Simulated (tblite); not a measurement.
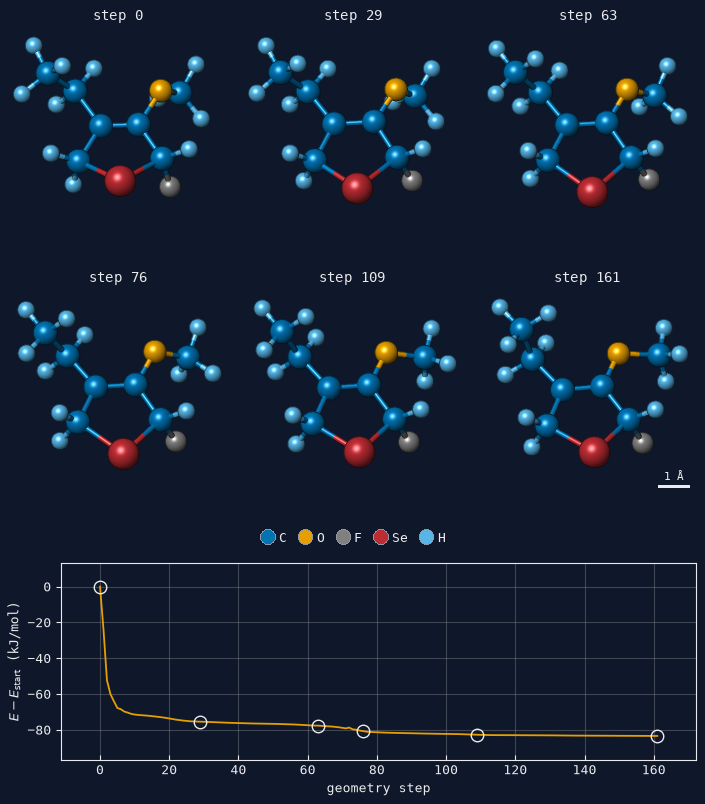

Frames of a relaxation of C7H11FOSe, marked on the history of the run. A ball-and-stick model, seen from a free direction.

Computed with GFN2-xTB geometry optimisation, gas phase in tblite 0.8.0. 

Question: Describe the path.

Answer: The energy falls by 83.4 kJ/mol in 161 geometry steps. An H atom moves most after the best rigid fit: 1.56 Å. Largest moves by element: H 1.56 Å, O 0.64 Å, F 0.52 Å, Se 0.51 Å, C 0.49 Å. Among the contacts that change: C–C 1.253 → 1.336 Å, C–O 1.435 → 1.366 Å, C–C 1.549 → 1.499 Å, C–C 1.480 → 1.529 Å. Among the angles between lasting bonds that change: C–C–Se 97.8° → 106.2°, F–C–H 114.0° → 106.0°, O–C–H 112.0° → 105.4°. Among other motions, torsion angles change about C–O by about 65°, C–C by about 20°. From step 0 to 29: the F atom moves most (0.32 Å), energy −75.4 kJ/mol. From step 29 to 63: H atoms move most (0.42 Å), energy −2.23 kJ/mol. From step 63 to 76: H atoms move most (0.38 Å), energy −3.02 kJ/mol. From step 76 to 109: an H atom moves most (0.49 Å), energy −2.09 kJ/mol. From step 109 to 161: an H atom moves most (0.40 Å), energy −0.64 kJ/mol.

```json
{"step": "0", "E − E(0), kJ/mol": "0.00"}
{"step": "1", "E − E(0), kJ/mol": "-24.02"}
{"step": "2", "E − E(0), kJ/mol": "-52.33"}
{"step": "3", "E − E(0), kJ/mol": "-60.03"}
{"step": "4", "E − E(0), kJ/mol": "-64.00"}
{"step": "5", "E − E(0), kJ/mol": "-67.77"}
{"step": "6", "E − E(0), kJ/mol": "-68.48"}
{"step": "7", "E − E(0), kJ/mol": "-69.80"}
{"step": "8", "E − E(0), kJ/mol": "-70.36"}
{"step": "9", "E − E(0), kJ/mol": "-71.07"}
{"step": "10", "E − E(0), kJ/mol": "-71.44"}
{"step": "18", "E − E(0), kJ/mol": "-73.02"}
{"step": "26", "E − E(0), kJ/mol": "-75.21"}
{"step": "34", "E − E(0), kJ/mol": "-75.82"}
{"step": "42", "E − E(0), kJ/mol": "-76.37"}
{"step": "50", "E − E(0), kJ/mol": "-76.64"}
{"step": "58", "E − E(0), kJ/mol": "-77.19"}
{"step": "66", "E − E(0), kJ/mol": "-78.05"}
{"step": "74", "E − E(0), kJ/mol": "-79.95"}
{"step": "82", "E − E(0), kJ/mol": "-81.53"}
{"step": "89", "E − E(0), kJ/mol": "-81.85"}
{"step": "97", "E − E(0), kJ/mol": "-82.19"}
{"step": "105", "E − E(0), kJ/mol": "-82.48"}
{"step": "113", "E − E(0), kJ/mol": "-82.93"}
{"step": "121", "E − E(0), kJ/mol": "-82.99"}
{"step": "129", "E − E(0), kJ/mol": "-83.06"}
{"step": "137", "E − E(0), kJ/mol": "-83.22"}
{"step": "145", "E − E(0), kJ/mol": "-83.27"}
{"step": "153", "E − E(0), kJ/mol": "-83.36"}
{"step": "161", "E − E(0), kJ/mol": "-83.41"}
```

The GFN2-xTB geometry optimisation behind this (21 atoms in its input) took 1.3 s (wall time) on one thread of Arm Neoverse V2, with a peak memory of 0.18 GiB. The host was shared with other jobs, which can slow a run.
